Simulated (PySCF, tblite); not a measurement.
# C₈H₁₄O: Lewis adducts, NMR shifts

Aim: compute the Lewis adducts, NMR shifts of C₈H₁₄O (`CC(=O)C1CCCCC1`).

Computed with tblite 0.8.0 and PySCF 2.14.0 and routines of our own; the level stands in each step. Atoms count from 0.

## 1. The system as given

23 atoms, charge 0, multiplicity 1; geometry from: start built from the parent or by distance geometry.

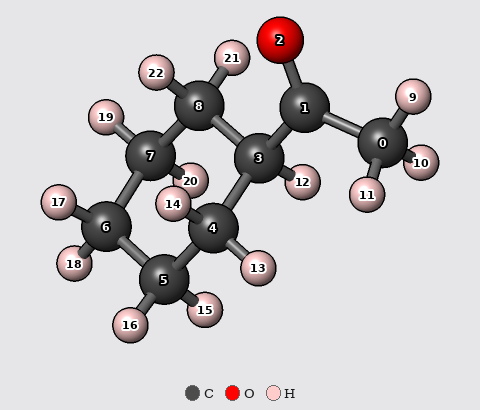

The starting geometry (carbon dark grey, oxygen red, hydrogen pink).

## 2. Relaxing the molecule with GFN2-xTB

The job: settings as JSON, then the geometry in Å.

```
{"job": {"kind": "relax", "xc": "GFN2-xTB", "basis": "xTB"}, "charge": 0, "multiplicity": 1}
C      3.124200    -0.259600    -0.180700
C      1.960200     0.326300     0.611500
O      2.185800     0.755200     1.768300
C      0.581000     0.299000    -0.023900
C      0.014000    -1.142400     0.047900
C     -1.405300    -1.204900    -0.551100
C     -2.331500    -0.203500     0.124800
C     -1.760700     1.218000     0.096800
C     -0.358200     1.266500     0.683300
H      4.049300    -0.017600     0.315200
H      3.103400     0.187100    -1.180700
H      2.999100    -1.345300    -0.244900
H      0.689400     0.603800    -1.031400
H      0.672000    -1.824500    -0.533400
H     -0.002400    -1.488200     1.071800
H     -1.361900    -0.989400    -1.597000
H     -1.790200    -2.212400    -0.428800
H     -2.490600    -0.519800     1.176300
H     -3.314500    -0.228700    -0.344400
H     -2.426800     1.887400     0.651500
H     -1.755000     1.573600    -0.941700
H      0.020800     2.298700     0.590500
H     -0.411600     1.074600     1.781800
```

Run with:

```
OMP_NUM_THREADS=1 python redox_run.py task.json out
```

The driver reads the jobs from task.json and runs them one after another.

Standard output:

```text
step      E/eV     max force
  0    -771.21438    3.258
  1    -771.30871    3.865
  2    -771.38824    0.708
  3    -771.39659    0.234
  4    -771.40280    0.288
  5    -771.40719    0.306
  6    -771.41086    0.207
  7    -771.41339    0.128
  8    -771.41546    0.149
  9    -771.41712    0.157
 10    -771.41889    0.127
 11    -771.42073    0.147
 12    -771.42236    0.118
 13    -771.42350    0.103
 14    -771.42427    0.065
 15    -771.42484    0.076
 16    -771.42526    0.070
 17    -771.42559    0.040
 18    -771.42589    0.040
 19    -771.42623    0.063
 20    -771.42660    0.080
 21    -771.42692    0.061
 22    -771.42717    0.033
 23    -771.42739    0.033
 24    -771.42761    0.045
 25    -771.42781    0.045
 26    -771.42795    0.023
 27    -771.42803    0.016
 28    -771.42808    0.018
 29    -771.42814    0.020
 30    -771.42819    0.017
 31    -771.42824    0.014
 32    -771.42828    0.013
 33    -771.42831    0.014
 34    -771.42834    0.012
 35    -771.42837    0.013
 36    -771.42841    0.013
 37    -771.42845    0.015
 38    -771.42849    0.016
 39    -771.42853    0.014
 40    -771.42856    0.012
 41    -771.42859    0.013
 42    -771.42862    0.012
 43    -771.42865    0.011
 44    -771.42868    0.013
 45    -771.42871    0.013
 46    -771.42876    0.016
 47    -771.42883    0.018
 48    -771.42891    0.019
 49    -771.42902    0.021
 50    -771.42915    0.026
 51    -771.42933    0.036
 52    -771.42955    0.044
 53    -771.42979    0.042
 54    -771.43006    0.036
 55    -771.43036    0.042
 56    -771.43071    0.044
 57    -771.43110    0.044
 58    -771.43158    0.054
 59    -771.43175    0.100
 60    -771.43213    0.099
 61    -771.43301    0.049
 62    -771.43350    0.034
 63    -771.43406    0.063
 64    -771.43444    0.042
 65    -771.43483    0.061
 66    -771.43526    0.041
 67    -771.43565    0.046
 68    -771.43607    0.048
 69    -771.43649    0.045
 70    -771.43685    0.043
 71    -771.43709    0.046
 72    -771.43733    0.040
 73    -771.43767    0.042
 74    -771.43819    0.060
 75    -771.43870    0.049
 76    -771.43916    0.051
 77    -771.43948    0.064
 78    -771.43982    0.060
 79    -771.44019    0.043
 80    -771.44091    0.045
 81    -771.44118    0.036
 82    -771.44164    0.041
 83    -771.44194    0.039
 84    -771.44218    0.037
 85    -771.44234    0.038
 86    -771.44248    0.036
 87    -771.44263    0.026
 88    -771.44278    0.023
 89    -771.44290    0.026
 90    -771.44300    0.022
 91    -771.44310    0.022
 92    -771.44324    0.027
 93    -771.44340    0.029
 94    -771.44354    0.028
 95    -771.44365    0.020
 96    -771.44377    0.026
 97    -771.44390    0.027
 98    -771.44402    0.021
 99    -771.44410    0.022
100    -771.44417    0.017
101    -771.44426    0.022
102    -771.44437    0.027
103    -771.44449    0.025
104    -771.44457    0.016
105    -771.44463    0.015
106    -771.44468    0.013
107    -771.44472    0.023
108    -771.44475    0.018
109    -771.44477    0.012
110    -771.44478    0.007
```

Hardware: 1 thread of Arm Neoverse V1, shared host.

Relaxation path: (not every step is listed)

```
step  energy from step 0 (eV)  largest force (eV/Å)
   0                   0.0000                3.2577
   1                  -0.0943                3.8649
   2                  -0.1739                0.7081
   3                  -0.1822                0.2344
   4                  -0.1884                0.2879
   5                  -0.1928                0.3059
   6                  -0.1965                0.2070
   7                  -0.1990                0.1283
   8                  -0.2011                0.1486
  17                  -0.2112                0.0401
  26                  -0.2136                0.0234
  35                  -0.2140                0.0133
  44                  -0.2143                0.0133
  53                  -0.2154                0.0421
  62                  -0.2191                0.0339
  71                  -0.2227                0.0459
  80                  -0.2265                0.0454
  89                  -0.2285                0.0256
  98                  -0.2296                0.0211
 105                  -0.2302                0.0149
 106                  -0.2303                0.0130
 107                  -0.2303                0.0226
 108                  -0.2304                0.0177
 109                  -0.2304                0.0122
 110                  -0.2304                0.0073
```

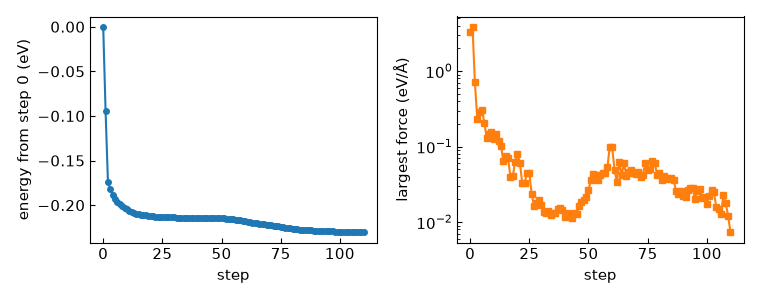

Energy and force, step by step.

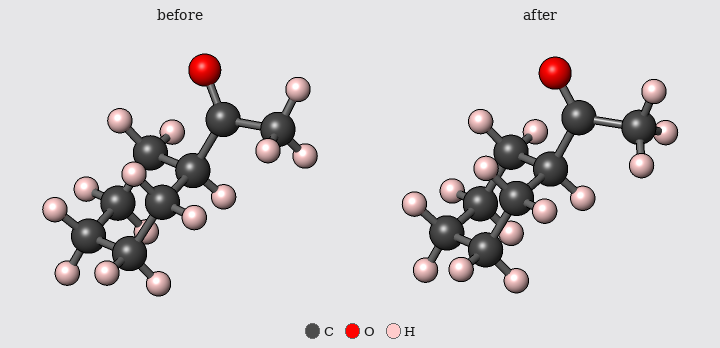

Before and after, at one scale.

Close pairs (by a distance rule), those that changed most:

```
  bond  before (Å)  after (Å)  change (Å)
 C1–O2       1.254      1.205      -0.049
C3–H12       1.058      1.094      +0.036
C8–H22       1.116      1.091      -0.025
C5–H15       1.069      1.093      +0.024
C4–H13       1.112      1.093      -0.019
C6–H17       1.110      1.092      -0.017
 C0–C1       1.525      1.508      -0.017
 C4–C5       1.542      1.525      -0.017
```

The next job starts from the end point, and lists it.

## 3. Harmonic vibrations with GFN2-xTB

The job: settings as JSON, then the geometry in Å.

```
{"job": {"kind": "ir", "xc": "GFN2-xTB", "basis": "xTB"}, "charge": 0, "multiplicity": 1}
C      3.106089    -0.077156    -0.244762
C      1.946495     0.195883     0.680367
O      2.084233     0.366928     1.864991
C      0.587747     0.211483     0.002677
C     -0.032359    -1.185627     0.161205
C     -1.420668    -1.233416    -0.468456
C     -2.330702    -0.180667     0.156212
C     -1.718696     1.207948     0.000972
C     -0.333586     1.255588     0.636444
H      4.016531    -0.246422     0.323819
H      3.246871     0.784916    -0.894759
H      2.892427    -0.939758    -0.871572
H      0.711451     0.425737    -1.063478
H      0.612697    -1.935121    -0.303492
H     -0.104637    -1.417021     1.225772
H     -1.339909    -1.052270    -1.543079
H     -1.849027    -2.227952    -0.327953
H     -2.462823    -0.400332     1.217801
H     -3.314052    -0.211482    -0.317603
H     -2.363941     1.954491     0.467846
H     -1.639934     1.453438    -1.061336
H      0.102140     2.249769     0.513306
H     -0.405854     1.055012     1.706697
```

Standard output:

```text
mode    cm-1     km/mol
  1      38.0      4.31
  2     103.6      2.50
  3     125.0      0.99
  4     169.1      1.61
  5     228.6      0.14
  6     266.1      1.37
  7     302.8      0.80
  8     359.7      0.35
  9     426.8      0.18
 10     444.8      2.21
 11     526.2      2.65
 12     574.1      1.86
 13     607.8     13.92
 14     821.4      0.17
 15     824.8      0.24
 16     894.4      3.12
 17     907.5      2.02
 18     931.2      6.92
 19     945.7      2.36
 20     953.9      4.44
 21     979.1     20.97
 22     997.6      9.06
 23    1007.1      8.08
 24    1068.2      0.28
 25    1092.2      3.16
 26    1103.0      2.24
 27    1141.9     37.77
 28    1142.2      0.10
 29    1164.4     89.79
 30    1190.5      7.20
 31    1232.3     16.64
 32    1246.1      0.95
 33    1248.8      3.14
 34    1279.1     23.68
 35    1301.3      6.07
 36    1333.7      0.90
 37    1340.0      1.49
 38    1352.5      9.39
 39    1355.8      0.59
 40    1359.3      3.87
 41    1365.3     37.87
 42    1453.5      9.35
 43    1461.0      8.82
 44    1480.8      0.70
 45    1485.7      1.45
 46    1490.1      0.65
 47    1492.5      1.55
 48    1504.3      0.27
 49    1772.2    296.19
 50    2938.2     22.77
 51    2960.1     19.64
 52    2962.1     17.67
 53    2966.3     32.96
 54    2972.0     28.06
 55    2973.9     27.92
 56    2983.3     51.54
 57    2984.0     74.12
 58    2989.1     79.75
 59    2990.2     89.57
 60    2998.9     76.98
 61    3018.9     11.75
 62    3033.6     10.51
 63    3055.4     17.47
ZPE 536.631  H(298)-E 563.726  G(298)-E 447.541 kJ/mol  S 389.68 J/(mol K)
```

The strongest bands and the atoms that carry them (share of the mass-weighted mode):

```
cm⁻¹  km/mol                                 atoms
1164    89.8                               C1 23 %
1365    37.9  H10 28 %, H11 27 %, H9 21 %, C0 20 %
1772   296.2                      C1 62 %, O2 37 %
2983    51.5          H17 32 %, H15 18 %, H16 17 %
2984    74.1          H19 28 %, H16 25 %, H15 12 %
2989    79.8          H19 33 %, H18 30 %, H17 14 %
2990    89.6                    H14 59 %, H17 11 %
2999    77.0                              H22 78 %
```

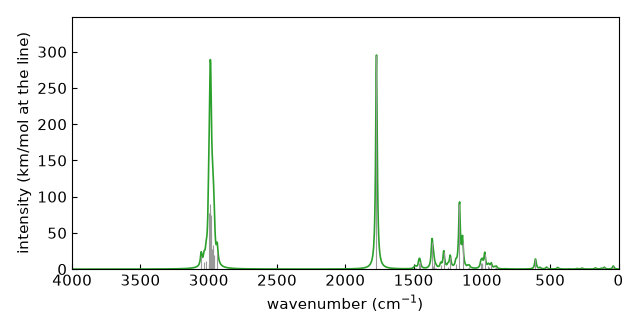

The infrared spectrum from these modes, unscaled. Lines are broadened to a width of 14 cm⁻¹ (Lorentzian).

## 4. Geometry optimisation at PBE0-D3(BJ)/ma-def2-SVP

Settings changed since step 3:

```diff
@@ -1,2 +1,2 @@
-{"job": {"kind": "ir", "xc": "GFN2-xTB", "basis": "xTB"}, "charge": 0, "multiplicity": 1}
+{"job": {"xc": "PBE0", "basis": "ma-def2-SVP", "d3": "d3bj", "grid": 1, "kind": "geom"}, "charge": 0, "multiplicity": 1}
 C      3.106089    -0.077156    -0.244762
```

Standard output:

```text
step   0  E = -387.81104225  max force = 0.019615
step   1  E = -387.81324101  max force = 0.003176
step   2  E = -387.81328390  max force = 0.000206
step   3  E = -387.81328277  max force = 0.000817
step   4  E = -387.81327862  max force = 0.000694
step   5  E = -387.81327454  max force = 0.000164
step   6  E = -387.81327219  max force = 0.000199
step   7  E = -387.81327312  max force = 0.000147
optimisation converged
```

Run time: 3.5 min. Hardware: 1 thread of Arm Neoverse V1, shared host; peak memory 1.2 GiB.

Step by step:

```
step  energy from step 0 (eV)  largest force component (eV/Å)
   0                   0.0000                          1.0086
   1                  -0.0598                          0.1633
   2                  -0.0610                          0.0106
   3                  -0.0610                          0.0420
   4                  -0.0609                          0.0357
   5                  -0.0607                          0.0084
   6                  -0.0607                          0.0102
   7                  -0.0607                          0.0076
```

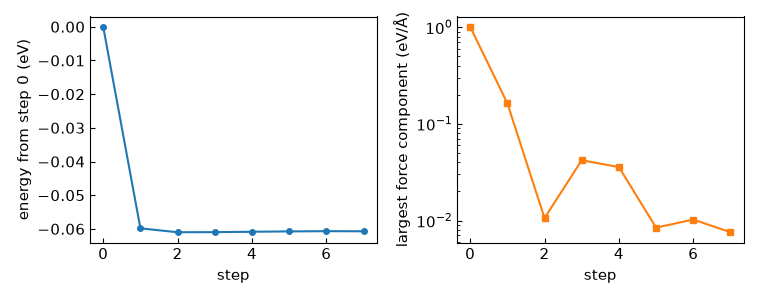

Energy and force, step by step.

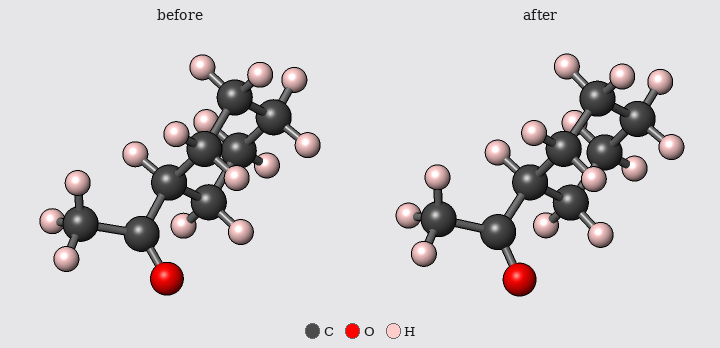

The geometry before (left) and after (right).

Distances of close pairs at the start and the end, largest changes first:

```
  bond  before (Å)  after (Å)  change (Å)
C0–H10       1.089      1.103      +0.014
C0–H11       1.087      1.101      +0.013
C6–H17       1.092      1.105      +0.013
C7–H20       1.093      1.106      +0.013
C4–H14       1.092      1.105      +0.013
C5–H15       1.093      1.105      +0.013
C3–H12       1.094      1.107      +0.012
C8–H22       1.091      1.103      +0.012
```

The final coordinates are the input of the step that follows.

```
                         at the end point                value
  point group (found at 0.08 Å tolerance)                   C1
rotational constants (GHz, main isotopes)  3.101, 1.050, 0.909
                        dipole moment (D)                 3.00
```

## 5. Single point (C8H14O): wB97X-D3(BJ)/ma-def2-SVP

Geometry: PBE0-D3(BJ)/ma-def2-SVP.

The job: settings as JSON, then the geometry in Å.

```
{"job": {"kind": "sp", "xc": "wB97X", "basis": "ma-def2-SVP", "d3": "d3bj", "grid": 2}, "charge": 0, "multiplicity": 1}
C      3.103121    -0.085773    -0.370567
C      1.981804     0.274662     0.569430
O      2.189486     0.556847     1.728004
C      0.576766     0.248612    -0.006372
C      0.004906    -1.173006     0.136623
C     -1.415959    -1.259080    -0.409174
C     -2.330771    -0.230235     0.245775
C     -1.765154     1.179528     0.112993
C     -0.344298     1.268570     0.657618
H      4.027445    -0.279259     0.187781
H      3.270392     0.759994    -1.058607
H      2.842177    -0.955329    -0.992863
H      0.647147     0.469650    -1.088550
H      0.654454    -1.903894    -0.373103
H      0.008573    -1.440936     1.208172
H     -1.396965    -1.089731    -1.501425
H     -1.811414    -2.277399    -0.261081
H     -2.443310    -0.476434     1.317376
H     -3.340869    -0.283185    -0.192337
H     -2.413205     1.902966     0.633965
H     -1.770108     1.474121    -0.952906
H      0.061154     2.284229     0.520032
H     -0.339566     1.083509     1.744868
```

Standard output:

```text
coarse grid: 18456 points
cycle   1  E = -388.2538312152  dE =  1.563e+00  |g| = 7.882e-01  |ddm| = 6.814e+00
cycle   2  E = -388.1535690113  dE =  1.003e-01  |g| = 1.150e+00  |ddm| = 2.741e+00
cycle   3  E = -388.3953013701  dE = -2.417e-01  |g| = 4.707e-02  |ddm| = 1.633e+00
cycle   4  E = -388.3960936869  dE = -7.923e-04  |g| = 2.624e-02  |ddm| = 2.291e-01
cycle   5  E = -388.3962815088  dE = -1.878e-04  |g| = 7.086e-03  |ddm| = 7.125e-02
cycle   6  E = -388.3963003634  dE = -1.885e-05  |g| = 2.309e-03  |ddm| = 2.782e-02
cycle   7  E = -388.3963026178  dE = -2.254e-06  |g| = 9.180e-04  |ddm| = 9.721e-03
final grid: 176080 points
cycle   8  E = -388.4527484566  dE = -3.193e-05  |g| = 5.842e-03  |ddm| = 9.370e-02
cycle   9  E = -388.4527448660  dE =  3.591e-06  |g| = 7.632e-03  |ddm| = 1.805e-02
cycle  10  E = -388.4527554523  dE = -1.059e-05  |g| = 4.305e-04  |ddm| = 8.535e-03
cycle  11  E = -388.4527554911  dE = -3.881e-08  |g| = 2.197e-04  |ddm| = 1.890e-03
cycle  12  E = -388.4527555036  dE = -1.249e-08  |g| = 2.787e-05  |ddm| = 7.023e-04
cycle  13  E = -388.4527555039  dE = -3.018e-10  |g| = 1.009e-05  |ddm| = 1.711e-04
converged SCF energy = -388.4527555039
```

It took 22 s on 1 thread of Arm Neoverse V1, shared host; peak memory 1.1 GiB.

## 6. Optimising the geometry with GFN2-xTB

This step treats C₈H₁₅O−, `C[C@H]([O-])C1CCCCC1`.

The job: settings as JSON, then the geometry in Å.

```
{"job": {"kind": "relax", "xc": "GFN2-xTB", "basis": "xTB"}, "charge": -1, "multiplicity": 1}
C      3.119400    -0.091900    -0.375800
C      1.971100     0.283300     0.546400
O      2.206900     0.549200     1.731200
C      0.574300     0.263200    -0.027000
C      0.001700    -1.176800     0.148000
C     -1.427000    -1.260800    -0.418000
C     -2.330300    -0.224400     0.234800
C     -1.753700     1.188500     0.118000
C     -0.335300     1.261700     0.656400
H      4.018100    -0.281900     0.193100
H      3.263500     0.756000    -1.065500
H      2.833700    -0.962000    -0.993000
H      0.636000     0.472000    -1.072000
H      0.661900    -1.905800    -0.382000
H      0.001100    -1.424000     1.208700
H     -1.403300    -1.087800    -1.480400
H     -1.810200    -2.271200    -0.258100
H     -2.446800    -0.487900     1.313900
H     -3.343000    -0.277300    -0.183900
H     -2.403900     1.905800     0.642800
H     -1.777700     1.486600    -0.947800
H      0.058200     2.289100     0.519300
H     -0.328200     1.098700     1.766700
H      2.098000     1.314200     0.268100
```

Standard output:

```text
step      E/eV     max force
  0    -787.16496    9.665
  1    -788.48253    4.343
  2    -788.98814    2.530
  3    -789.42146    1.174
  4    -789.49975    1.018
  5    -789.61569    0.671
  6    -789.65271    0.514
  7    -789.68940    0.390
  8    -789.71307    0.416
  9    -789.73548    0.356
 10    -789.75110    0.344
 11    -789.76218    0.235
 12    -789.77140    0.295
 13    -789.77964    0.290
 14    -789.78688    0.236
 15    -789.79425    0.207
 16    -789.80216    0.258
 17    -789.81137    0.294
 18    -789.82185    0.279
 19    -789.83233    0.272
 20    -789.84108    0.219
 21    -789.84726    0.159
 22    -789.85134    0.129
 23    -789.85439    0.129
 24    -789.85731    0.135
 25    -789.86037    0.148
 26    -789.86325    0.125
 27    -789.86559    0.100
 28    -789.86756    0.084
 29    -789.86950    0.111
 30    -789.87151    0.134
 31    -789.87352    0.133
 32    -789.87549    0.109
 33    -789.87740    0.096
 34    -789.87911    0.097
 35    -789.88039    0.068
 36    -789.88128    0.074
 37    -789.88208    0.077
 38    -789.88307    0.073
 39    -789.88430    0.074
 40    -789.88563    0.087
 41    -789.88683    0.072
 42    -789.88796    0.073
 43    -789.88917    0.074
 44    -789.89055    0.081
 45    -789.89199    0.083
 46    -789.89338    0.100
 47    -789.89472    0.109
 48    -789.89613    0.076
 49    -789.89723    0.062
 50    -789.89795    0.062
 51    -789.89845    0.052
 52    -789.89890    0.045
 53    -789.89933    0.051
 54    -789.89976    0.047
 55    -789.90019    0.051
 56    -789.90069    0.049
 57    -789.90117    0.051
 58    -789.90158    0.042
 59    -789.90189    0.044
 60    -789.90213    0.033
 61    -789.90233    0.027
 62    -789.90247    0.025
 63    -789.90256    0.018
 64    -789.90263    0.020
 65    -789.90271    0.018
 66    -789.90282    0.019
 67    -789.90296    0.021
 68    -789.90315    0.027
 69    -789.90337    0.028
 70    -789.90362    0.032
 71    -789.90392    0.036
 72    -789.90426    0.036
 73    -789.90460    0.041
 74    -789.90492    0.034
 75    -789.90521    0.031
 76    -789.90548    0.029
 77    -789.90571    0.032
 78    -789.90587    0.030
 79    -789.90599    0.027
 80    -789.90611    0.024
 81    -789.90627    0.031
 82    -789.90647    0.037
 83    -789.90669    0.036
 84    -789.90695    0.039
 85    -789.90721    0.038
 86    -789.90739    0.053
 87    -789.90764    0.033
 88    -789.90786    0.030
 89    -789.90816    0.037
 90    -789.90837    0.034
 91    -789.90862    0.027
 92    -789.90880    0.025
 93    -789.90898    0.027
 94    -789.90914    0.024
 95    -789.90931    0.026
 96    -789.90944    0.025
 97    -789.90954    0.025
 98    -789.90962    0.018
 99    -789.90968    0.016
100    -789.90973    0.013
101    -789.90976    0.012
102    -789.90978    0.010
```

Hardware: 1 thread of Arm Neoverse V1, shared host.

Along the way: (not every step is listed)

```
step  energy from step 0 (eV)  largest force (eV/Å)
   0                   0.0000                9.6647
   1                  -1.3176                4.3431
   2                  -1.8232                2.5304
   3                  -2.2565                1.1736
   4                  -2.3348                1.0178
   5                  -2.4507                0.6711
   6                  -2.4878                0.5141
   7                  -2.5244                0.3903
   8                  -2.5481                0.4159
  16                  -2.6372                0.2578
  24                  -2.6924                0.1346
  32                  -2.7105                0.1091
  40                  -2.7207                0.0865
  48                  -2.7312                0.0758
  56                  -2.7357                0.0486
  64                  -2.7377                0.0199
  72                  -2.7393                0.0364
  80                  -2.7412                0.0243
  88                  -2.7429                0.0298
  96                  -2.7445                0.0250
  97                  -2.7446                0.0254
  98                  -2.7447                0.0185
  99                  -2.7447                0.0162
 100                  -2.7448                0.0134
 101                  -2.7448                0.0117
 102                  -2.7448                0.0099
```

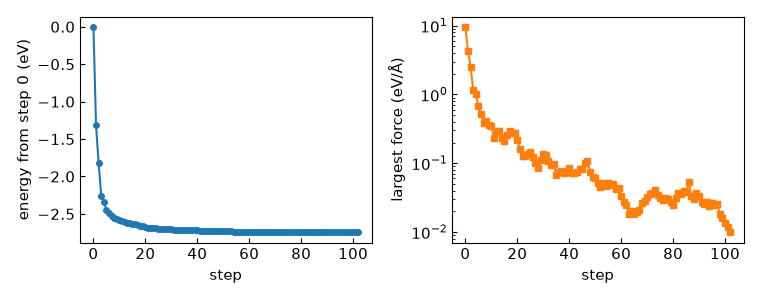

Energy and largest force along the relaxation.

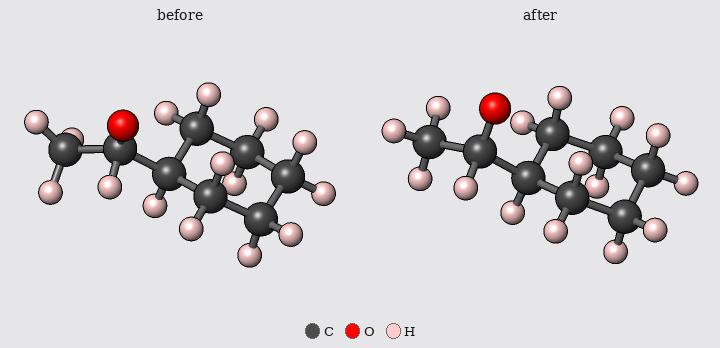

Before and after, at one scale.

Distances of close pairs at the start and the end, largest changes first:

```
  bond  before (Å)  after (Å)  change (Å)
 C1–C3       1.510      1.602      +0.092
C1–H23       1.075      1.160      +0.085
 C1–O2       1.237      1.300      +0.063
 C0–C1       1.520      1.576      +0.057
 C3–C4       1.560      1.523      -0.037
C3–H12       1.067      1.100      +0.032
C8–H22       1.122      1.093      -0.029
C6–H17       1.117      1.092      -0.024
```

The final coordinates are the input of the step that follows.

(Part 1 of 3 ends here.)
